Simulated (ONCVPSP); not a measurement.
# Tl, ONCV: a sweep of the radius of the s waves

Aim: generate and test one potential in full, then change the radius of the s waves and see what happens to hardness, ghosts and transferability.

The numbers are computed with ONCVPSP 4.0.1 (PBE, scalar-relativistic, spin-unpolarised reference atom).

2 further runs of the same task are left out: 2 that didn't finish.

## Step 1: The design

Typed settings, in words:

| Quantity | Value |
| --- | --- |
| element | thallium (Tl, Z = 81) |
| type | optimised norm-conserving Vanderbilt (ONCV) |
| frozen core | [Kr] 4d10 4f14 |
| valence charge | 21 |
| reference configuration | 5s2 5p6 5d10 6s2 6p1 |
| partial waves | 5s+6s: rc 1.65 bohr, ncon 3, nbas 6, qcut 6.5 1/bohr, 2 projectors; 5p+6p: rc 1.75 bohr, ncon 4, nbas 7, qcut 8.1 1/bohr, 2 projectors; 5d: rc 1.35 bohr, ncon 4, nbas 7, qcut 8.4 1/bohr, 2 projectors, debl 1 Ha |
| local potential | polynomial inside 0.90 bohr (lpopt 3, dvloc0 0 Ha) |
| core correction | not asked for |

## Step 2: Generation of the first potential

Tl.dat

```
# ATOM AND REFERENCE CONFIGURATION
# atsym  z   nc   nv     iexc    psfile
  Tl 81.00   10    5        4      upf
#
#   n    l    f
    1    0    2.00
    2    0    2.00
    2    1    6.00
    3    0    2.00
    3    1    6.00
    3    2   10.00
    4    0    2.00
    4    1    6.00
    4    2   10.00
    4    3   14.00
    5    0    2.00
    5    1    6.00
    5    2   10.00
    6    0    2.00
    6    1    1.00
#
# PSEUDOPOTENTIAL AND OPTIMIZATION
# lmax
    2
#
#   l,   rc,      ep,       ncon, nbas, qcut
    0    1.65    0.00    3    6    6.50
    1    1.75    0.00    4    7    8.10
    2    1.35    0.00    4    7    8.40
#
# LOCAL POTENTIAL
# lloc, lpopt,  rc(5),   dvloc0
    4    3    0.90    0.00
#
# VANDERBILT-KLEINMAN-BYLANDER PROJECTORs
# l, nproj, debl
    0    2    2.20
    1    2    1.70
    2    2    1.00
#
# MODEL CORE CHARGE
# icmod, fcfact, rcfact
    0    0.00    0.00
#
# LOG DERIVATIVE ANALYSIS
# epsh1, epsh2, depsh
   -6.00    5.00    0.04
#
# OUTPUT GRID
# rlmax, drl
    6.00    0.01
#
# TEST CONFIGURATIONS
# ncnf
    4
# nvcnf
#   n    l    f
    5
    5    0    2.00
    5    1    6.00
    5    2   10.00
    6    0    2.00
    6    1    0.00
#
    5
    5    0    2.00
    5    1    6.00
    5    2   10.00
    6    0    1.00
    6    1    0.00
#
    5
    5    0    2.00
    5    1    6.00
    5    2   10.00
    6    0    0.00
    6    1    0.00
#
    5
    5    0    2.00
    5    1    6.00
    5    2    9.00
    6    0    0.00
    6    1    0.00
#
```

Started as:

```sh
$ oncvpsp.x < Tl.dat > Tl.out
```

Output in Tl.out (without the consistency checks and plot data):

```text
ONCVPSP  (Optimized Norm-Conservinng Vanderbilt PSeudopotential)
scalar-relativistic version 4.0.1

#   n    l    f        energy (Ha)
    1    0    2.00    -3.1471668E+03
    2    0    2.00    -5.6033831E+02
    2    1    6.00    -4.8183772E+02
    3    0    2.00    -1.3374832E+02
    3    1    6.00    -1.1116036E+02
    3    2   10.00    -8.7788477E+01
    4    0    2.00    -2.9852210E+01
    4    1    6.00    -2.2449992E+01
    4    2   10.00    -1.3781815E+01
    4    3   14.00    -4.1903371E+00
    5    0    2.00    -4.8141927E+00
    5    1    6.00    -2.7965169E+00
    5    2   10.00    -5.6909593E-01
    6    0    2.00    -3.5081799E-01
    6    1    1.00    -8.7111997E-02

Reference configufation results
  iterations    24
  all-electron total energy (Ha)   -2.02459454D+04

Begin loop to  construct optimized pseudo wave functions
and semi-local pseudopoentials for all angular momenta

Calculating optimized projector #   1

 for l=   0

    Fraction of norm inside rc  0.987651
    Optimizing pswf for qcut=   6.50 a_B^-1,  ecut=  21.10 Ha
    Residual kinetic energy error=  1.45D-05 Ha

    Energy error per electron        Cutoff
         Ha          eV             Ha
         0.01000     0.27211        7.69
         0.00100     0.02721        9.77
         0.00010     0.00272       16.83
         0.00001     0.00027       33.43

Calculating optimized projector #   2

 for l=   0

    Fraction of norm inside rc  0.149868
    Optimizing pswf for qcut=   6.50 a_B^-1,  ecut=  21.10 Ha
    Residual kinetic energy error=  8.04D-05 Ha

    Energy error per electron        Cutoff
         Ha          eV             Ha
         0.01000     0.27211        6.90
         0.00100     0.02721       15.25
         0.00010     0.00272       20.63
         0.00001     0.00027       49.14

Calculating optimized projector #   1

 for l=   1

    Fraction of norm inside rc  0.969788
    Optimizing pswf for qcut=   8.10 a_B^-1,  ecut=  32.83 Ha
    Residual kinetic energy error=  7.47D-08 Ha

    Energy error per electron        Cutoff
         Ha          eV             Ha
         0.01000     0.27211       14.43
         0.00100     0.02721       18.26
         0.00010     0.00272       21.50
         0.00001     0.00027       24.25

Calculating optimized projector #   2

 for l=   1

    Fraction of norm inside rc  0.043244
    Optimizing pswf for qcut=   8.10 a_B^-1,  ecut=  32.83 Ha
    Residual kinetic energy error=  5.81D-07 Ha

    Energy error per electron        Cutoff
         Ha          eV             Ha
         0.01000     0.27211        9.86
         0.00100     0.02721       13.70
         0.00010     0.00272       16.80
         0.00001     0.00027       22.88

   Wellstate for l =  2  n =  6
     eigenvalue =   0.4309
     asymptotic potential =   0.9309
     half-point radius =  4.9671

Calculating optimized projector #   1

 for l=   2

    Fraction of norm inside rc  0.545112
    Optimizing pswf for qcut=   8.41 a_B^-1,  ecut=  35.35 Ha
    Residual kinetic energy error=  2.59D-05 Ha

    Energy error per electron        Cutoff
         Ha          eV             Ha
         0.01000     0.27211       18.35
         0.00100     0.02721       22.87
         0.00010     0.00272       26.92
         0.00001     0.00027       74.18

Calculating optimized projector #   2

 for l=   2

    Fraction of norm inside rc  0.062870
    Optimizing pswf for qcut=   8.41 a_B^-1,  ecut=  35.35 Ha
    Residual kinetic energy error=  4.19D-06 Ha

    Energy error per electron        Cutoff
         Ha          eV             Ha
         0.01000     0.27211       14.64
         0.00100     0.02721       19.99
         0.00010     0.00272       24.37
         0.00001     0.00027       28.08

Construct Vanderbilt / Kleinmman-Bylander projectors

B matrix Hermiticity error, ll=   0
   1   2    9.7297E-04

  Orthonormal projector coefficients  1.5778E+01  2.9811E+00

B matrix Hermiticity error, ll=   1
   1   2    3.0541E-04

  Orthonormal projector coefficients  1.2044E+01  1.7289E+00

B matrix Hermiticity error, ll=   2
   1   2    1.1540E-04

  Orthonormal projector coefficients  8.9952E+00  1.2029E+00

Pseudoatom total energy -174.712985

Diagnostic tests using Vanderbilt-Kleinman-Bylander pseudopotentials
  1 or more projectors used as specified by nproj input data

   l    rcore       rmatch      e in        delta e   norm test  slope test

   0   1.6506945   1.7008132  -4.8141927   0.0000126   1.0003404   1.0003054
   0   1.6506945   1.7008132  -0.3508180   0.0000172   1.0000762   0.9999784

   1   1.7524536   1.8056618  -2.7965169   0.0000031   1.0002484   1.0002390
   1   1.7524536   1.8056618  -0.0871120   0.0000035   1.0000446   1.0000352

   2   1.3549814   1.3961216  -0.5690959   0.0000012   1.0001484   1.0001758
   2   1.3549814   1.3961216   0.4309041   0.0000130   1.0003493   1.0003493

 Testing for bound ghosts
   n   l    E NL Schr. Eq   E Basis Diag.   E Cutoff

   1   0       -4.814180       -4.814132     47.78
   2   0       -0.350801       -0.331700     47.78

   2   1       -2.796514       -2.796502     73.32
   3   1       -0.087109       -0.015799     73.32

   3   2       -0.569095       -0.565105    140.40

 Testing for highly-localized positive-energy ghosts
       l    <radius>/rc     E Basis Diag.   E Cutoff

       0        0.488424        2.638704     47.78  WARNING - GHOST(+)

Test configuration 0

   n   l     f        eae           eps        diff
   1   0  2.0000-3147.16675197
   2   0  2.0000 -560.33830978
   2   1  6.0000 -481.83771902
   3   0  2.0000 -133.74832276
   3   1  6.0000 -111.16036230
   3   2 10.0000  -87.78847694
   4   0  2.0000  -29.85220981
   4   1  6.0000  -22.44999218
   4   2 10.0000  -13.78181525
   4   3 14.0000   -4.19033711
   5   0  2.0000   -4.81419271   -4.81418014    1.26D-05
   5   1  6.0000   -2.79651690   -2.79651377    3.13D-06
   5   2 10.0000   -0.56909593   -0.56909468    1.25D-06
   6   0  2.0000   -0.35081799   -0.35080079    1.72D-05
   6   1  1.0000   -0.08711200   -0.08710854    3.45D-06

    Total energies and differences
      AE_ref= -2.02459454D+04  AE_tst= -2.02459454D+04  dif=  0.00D+00
      PS_ref= -1.74712985D+02  PS_tst= -1.74712985D+02  dif=  2.27D-13
      PSP excitation error= -2.27D-13

Test configuration 1

   n   l     f        eae           eps        diff
   1   0  2.0000-3147.43528570
   2   0  2.0000 -560.60588505
   2   1  6.0000 -482.10536992
   3   0  2.0000 -134.01579520
   3   1  6.0000 -111.42784467
   3   2 10.0000  -88.05590087
   4   0  2.0000  -30.11968699
   4   1  6.0000  -22.71747031
   4   2 10.0000  -14.04927118
   4   3 14.0000   -4.45778222
   5   0  2.0000   -5.08175107   -5.08193825   -1.87D-04
   5   1  6.0000   -3.06448956   -3.06452718   -3.76D-05
   5   2 10.0000   -0.83623368   -0.83621538    1.83D-05
   6   0  2.0000   -0.59935124   -0.59933555    1.57D-05

    Total energies and differences
      AE_ref= -2.02459454D+04  AE_tst= -2.02457555D+04  dif=  1.90D-01
      PS_ref= -1.74712985D+02  PS_tst= -1.74523014D+02  dif=  1.90D-01
      PSP excitation error= -8.50D-05

Test configuration 2

   n   l     f        eae           eps        diff
   1   0  2.0000-3147.82865530
   2   0  2.0000 -560.99584241
   2   1  6.0000 -482.49539932
   3   0  2.0000 -134.40598825
   3   1  6.0000 -111.81804434
   3   2 10.0000  -88.44588279
   4   0  2.0000  -30.51004359
   4   1  6.0000  -23.10776652
   4   2 10.0000  -14.43941547
   4   3 14.0000   -4.84785571
   5   0  2.0000   -5.47169460   -5.47459916   -2.90D-03
   5   1  6.0000   -3.45463327   -3.45545634   -8.23D-04
   5   2 10.0000   -1.21852848   -1.21836579    1.63D-04
   6   0  1.0000   -0.93243611   -0.93268459   -2.48D-04

    Total energies and differences
      AE_ref= -2.02459454D+04  AE_tst= -2.02449918D+04  dif=  9.54D-01
      PS_ref= -1.74712985D+02  PS_tst= -1.73758985D+02  dif=  9.54D-01
      PSP excitation error= -4.60D-04

Test configuration 3

psatom: WARNING lschvkbb convergence error n,l,iter=   3   1   4
ea(ii),et,emin,emax -9.464535E-02 -1.041099E-01 -1.041099E-01 -1.041099E-01
run_config: WARNING for fully non-local PS atom, stg. 1
 WARNING no output for configuration 4

Test configuration 4

psatom: WARNING lschvkbb convergence error n,l,iter=   3   1   3
ea(ii),et,emin,emax -8.710854E-02 -9.581940E-02 -9.581940E-02 -9.581940E-02
run_config: WARNING for fully non-local PS atom, stg. 1
 WARNING no output for configuration 5
```

It took 3.2 s on 1 thread, shared host.

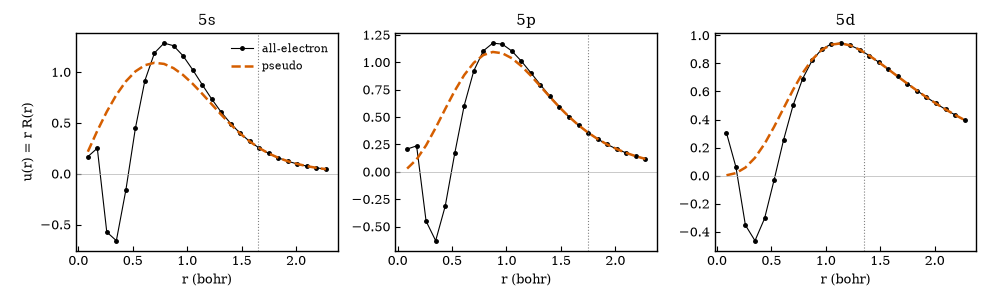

Bound waves of the atom and their pseudo partners (5s, 5p, 5d), with the matching radii dotted. The curves join 26 sampled radii, too few to resolve the innermost nodes.

## Step 3: Transferability, from the output's test configurations

2 tests gave no usable energy difference (5s2 5p6 5d10 6s0 6p0; 5s2 5p6 5d9 6s0 6p0).

Energies count from the reference configuration 5s2 5p6 5d10 6s2 6p1; the error is all-electron less pseudo.

```tsv
valence configuration	charge	ΔE all-electron (eV)	error AE − PS (meV)
5s2 5p6 5d10 6s2 6p0	+1	5.167	-2.3
5s2 5p6 5d10 6s1 6p0	+2	25.947	-13
```

## Step 4: Scattering by logarithmic derivatives

Taken from the files of the generation run. The phase is arctan(r·R′/R) of the radial function R, unwrapped, with energies in Ha. A pole is an energy at which the radial function vanishes at the test radius. The pseudo phase is shifted by a multiple of π to meet the all-electron one at the reference energy. Levels narrower than the energy grid can be missing from the poles. The last column is the largest difference on the grid between −0.5 and +0.5 Ha.

| channel | radius (bohr) | reference (Ha) | poles AE | poles PS | window around the reference with phases within 0.05 rad (Ha) | largest difference near zero (rad) |
| --- | --- | --- | --- | --- | --- | --- |
| s | 1.67 | -0.35 | -4.65, 4.90 | -4.65, 2.49 | below 2.2 | 0.004 |
| p | 1.77 | -0.09 | -2.54 | -2.54 | the whole range | 0.000 |
| d | 1.37 | -0.57 | 2.18 | 2.17 | the whole range | 0.000 |

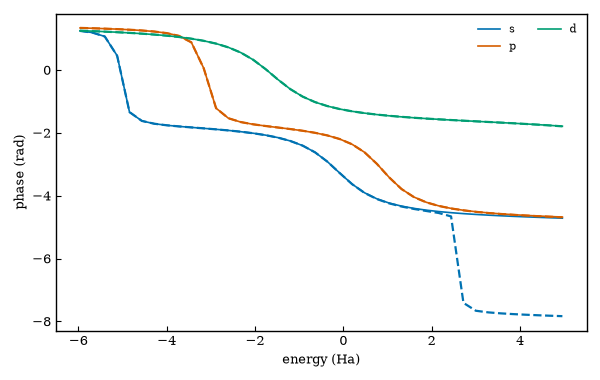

All-electron (solid) and pseudo (dashed) phases against energy.

## Step 5: Convergence and ghost test

From the same output: the cutoffs (Ha) at which the residual kinetic energy of the hardest occupied pseudo-wave falls to 1 and 0.1 mHa per electron are 23 Ha and 27 Ha.

The program's own ghost test: no bound ghost flagged; GHOST(+) flagged for s at 71.8 eV.

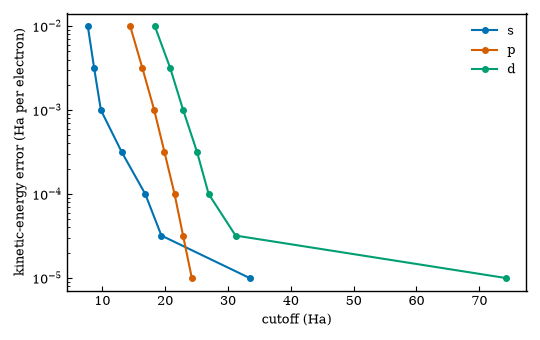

Convergence profile of the first projector's wave in each channel.

## Step 6: Variant: radius of the s waves (bohr) = 1.16

Tl.dat: that of step 2 with these lines changed.

```diff
@@ -26,3 +26,3 @@
 #   l,   rc,      ep,       ncon, nbas, qcut
-    0    1.65    0.00    3    6    6.50
+    0    1.16    0.00    3    6    6.50
     1    1.75    0.00    4    7    8.10
```

Started as:

```sh
$ oncvpsp.x < Tl.dat > Tl.out
```

Output in Tl.out (without the consistency checks and plot data):

```text
ONCVPSP  (Optimized Norm-Conservinng Vanderbilt PSeudopotential)
scalar-relativistic version 4.0.1

[... all-electron levels as in step 2 ...]

Begin loop to  construct optimized pseudo wave functions
and semi-local pseudopoentials for all angular momenta

Calculating optimized projector #   1

 for l=   0

    Fraction of norm inside rc  0.851341
    Optimizing pswf for qcut=   6.50 a_B^-1,  ecut=  21.11 Ha
    Residual kinetic energy error=  9.66D-03 Ha

    Energy error per electron        Cutoff
         Ha          eV             Ha
         0.01000     0.27211       20.98
         0.00100     0.02721       69.13

Calculating optimized projector #   2

 for l=   0

    Fraction of norm inside rc  0.046918
    Optimizing pswf for qcut=   6.50 a_B^-1,  ecut=  21.11 Ha
    Residual kinetic energy error=  4.27D-03 Ha

    Energy error per electron        Cutoff
         Ha          eV             Ha
         0.01000     0.27211       18.11
         0.00100     0.02721       37.23
         0.00010     0.00272       76.74
         0.00001     0.00027       94.93

Calculating optimized projector #   1

 for l=   1

    Fraction of norm inside rc  0.969788
    Optimizing pswf for qcut=   8.10 a_B^-1,  ecut=  32.83 Ha
    Residual kinetic energy error=  7.47D-08 Ha

    Energy error per electron        Cutoff
         Ha          eV             Ha
         0.01000     0.27211       14.43
         0.00100     0.02721       18.26
         0.00010     0.00272       21.50
         0.00001     0.00027       24.25

Calculating optimized projector #   2

 for l=   1

    Fraction of norm inside rc  0.043244
    Optimizing pswf for qcut=   8.10 a_B^-1,  ecut=  32.83 Ha
    Residual kinetic energy error=  5.81D-07 Ha

    Energy error per electron        Cutoff
         Ha          eV             Ha
         0.01000     0.27211        9.86
         0.00100     0.02721       13.70
         0.00010     0.00272       16.80
         0.00001     0.00027       22.88

   Wellstate for l =  2  n =  6
     eigenvalue =   0.4309
     asymptotic potential =   0.9309
     half-point radius =  4.9671

Calculating optimized projector #   1

 for l=   2

    Fraction of norm inside rc  0.545112
    Optimizing pswf for qcut=   8.41 a_B^-1,  ecut=  35.35 Ha
    Residual kinetic energy error=  2.59D-05 Ha

    Energy error per electron        Cutoff
         Ha          eV             Ha
         0.01000     0.27211       18.35
         0.00100     0.02721       22.87
         0.00010     0.00272       26.92
         0.00001     0.00027       74.18

Calculating optimized projector #   2

 for l=   2

    Fraction of norm inside rc  0.062870
    Optimizing pswf for qcut=   8.41 a_B^-1,  ecut=  35.35 Ha
    Residual kinetic energy error=  4.19D-06 Ha

    Energy error per electron        Cutoff
         Ha          eV             Ha
         0.01000     0.27211       14.64
         0.00100     0.02721       19.99
         0.00010     0.00272       24.37
         0.00001     0.00027       28.08

Construct Vanderbilt / Kleinmman-Bylander projectors

B matrix Hermiticity error, ll=   0
   1   2    1.0187E-03

  Orthonormal projector coefficients  2.1673E+01  5.3104E+00

B matrix Hermiticity error, ll=   1
   1   2    3.0541E-04

  Orthonormal projector coefficients  1.2044E+01  1.7289E+00

B matrix Hermiticity error, ll=   2
   1   2    1.1540E-04

  Orthonormal projector coefficients  8.9952E+00  1.2029E+00

Pseudoatom total energy -174.098561

Diagnostic tests using Vanderbilt-Kleinman-Bylander pseudopotentials
  1 or more projectors used as specified by nproj input data

   l    rcore       rmatch      e in        delta e   norm test  slope test

   0   1.1667662   1.2021917  -4.8141927   0.0002829   1.0003485   1.0004254
   0   1.1667662   1.2021917  -0.3508180   0.0000148   1.0000787   1.0001148

   1   1.7524536   1.8056618  -2.7965169   0.0000031   1.0002484   1.0002390
   1   1.7524536   1.8056618  -0.0871120   0.0000035   1.0000446   1.0000352

   2   1.3549814   1.3961216  -0.5690959   0.0000012   1.0001484   1.0001758
   2   1.3549814   1.3961216   0.4309041   0.0000130   1.0003493   1.0003493

 Testing for bound ghosts
   n   l    E NL Schr. Eq   E Basis Diag.   E Cutoff

   1   0       -4.813910       -4.813904     93.85
   2   0       -0.350803       -0.179062     93.85

   2   1       -2.796514       -2.796502     73.32
   3   1       -0.087109       -0.015799     73.32

   3   2       -0.569095       -0.565105    140.40

 Testing for highly-localized positive-energy ghosts
       l    <radius>/rc     E Basis Diag.   E Cutoff

       0        0.514945        6.264020     93.85  WARNING - GHOST(+)

Test configuration 0

   n   l     f        eae           eps        diff
   1   0  2.0000-3147.16675197
   2   0  2.0000 -560.33830978
   2   1  6.0000 -481.83771902
   3   0  2.0000 -133.74832276
   3   1  6.0000 -111.16036230
   3   2 10.0000  -87.78847694
   4   0  2.0000  -29.85220981
   4   1  6.0000  -22.44999218
   4   2 10.0000  -13.78181525
   4   3 14.0000   -4.19033711
   5   0  2.0000   -4.81419271   -4.81390978    2.83D-04
   5   1  6.0000   -2.79651690   -2.79651377    3.13D-06
   5   2 10.0000   -0.56909593   -0.56909468    1.25D-06
   6   0  2.0000   -0.35081799   -0.35080320    1.48D-05
   6   1  1.0000   -0.08711200   -0.08710854    3.45D-06

    Total energies and differences
      AE_ref= -2.02459454D+04  AE_tst= -2.02459454D+04  dif=  0.00D+00
      PS_ref= -1.74098561D+02  PS_tst= -1.74098561D+02  dif=  3.13D-13
      PSP excitation error= -3.13D-13

Test configuration 1

   n   l     f        eae           eps        diff
   1   0  2.0000-3147.43528570
   2   0  2.0000 -560.60588505
   2   1  6.0000 -482.10536992
   3   0  2.0000 -134.01579520
   3   1  6.0000 -111.42784467
   3   2 10.0000  -88.05590087
   4   0  2.0000  -30.11968699
   4   1  6.0000  -22.71747031
   4   2 10.0000  -14.04927118
   4   3 14.0000   -4.45778222
   5   0  2.0000   -5.08175107   -5.08176795   -1.69D-05
   5   1  6.0000   -3.06448956   -3.06460992   -1.20D-04
   5   2 10.0000   -0.83623368   -0.83621862    1.51D-05
   6   0  2.0000   -0.59935124   -0.59934812    3.12D-06

    Total energies and differences
      AE_ref= -2.02459454D+04  AE_tst= -2.02457555D+04  dif=  1.90D-01
      PS_ref= -1.74098561D+02  PS_tst= -1.73908587D+02  dif=  1.90D-01
      PSP excitation error= -8.68D-05

Test configuration 2

   n   l     f        eae           eps        diff
   1   0  2.0000-3147.82865530
   2   0  2.0000 -560.99584241
   2   1  6.0000 -482.49539932
   3   0  2.0000 -134.40598825
   3   1  6.0000 -111.81804434
   3   2 10.0000  -88.44588279
   4   0  2.0000  -30.51004359
   4   1  6.0000  -23.10776652
   4   2 10.0000  -14.43941547
   4   3 14.0000   -4.84785571
   5   0  2.0000   -5.47169460   -5.47281014   -1.12D-03
   5   1  6.0000   -3.45463327   -3.45524252   -6.09D-04
   5   2 10.0000   -1.21852848   -1.21843781    9.07D-05
   6   0  1.0000   -0.93243611   -0.93252712   -9.10D-05

    Total energies and differences
      AE_ref= -2.02459454D+04  AE_tst= -2.02449918D+04  dif=  9.54D-01
      PS_ref= -1.74098561D+02  PS_tst= -1.73144618D+02  dif=  9.54D-01
      PSP excitation error= -4.02D-04

Test configuration 3

psatom: WARNING lschvkbb convergence error n,l,iter=   3   1   4
ea(ii),et,emin,emax -9.464436E-02 -1.041088E-01 -1.041088E-01 -1.041088E-01
run_config: WARNING for fully non-local PS atom, stg. 1
 WARNING no output for configuration 4

Test configuration 4

psatom: WARNING lschvkbb convergence error n,l,iter=   3   1   3
ea(ii),et,emin,emax -8.710854E-02 -9.581940E-02 -9.581940E-02 -9.581940E-02
run_config: WARNING for fully non-local PS atom, stg. 1
 WARNING no output for configuration 5
```

Run time: 3.2 s. Hardware: 1 thread, shared host.

2 tests gave no usable energy difference (5s2 5p6 5d10 6s0 6p0; 5s2 5p6 5d9 6s0 6p0).

Energies count from the reference configuration 5s2 5p6 5d10 6s2 6p1; the error is all-electron less pseudo.

```tsv
valence configuration	charge	ΔE all-electron (eV)	error AE − PS (meV)
5s2 5p6 5d10 6s2 6p0	+1	5.167	-2.4
5s2 5p6 5d10 6s1 6p0	+2	25.947	-11
```

With this change the largest error in the tests that it solved is -11 meV (5s2 5p6 5d10 6s1 6p0) and there is no bound ghost.

(Part 1 of 2 ends here.)
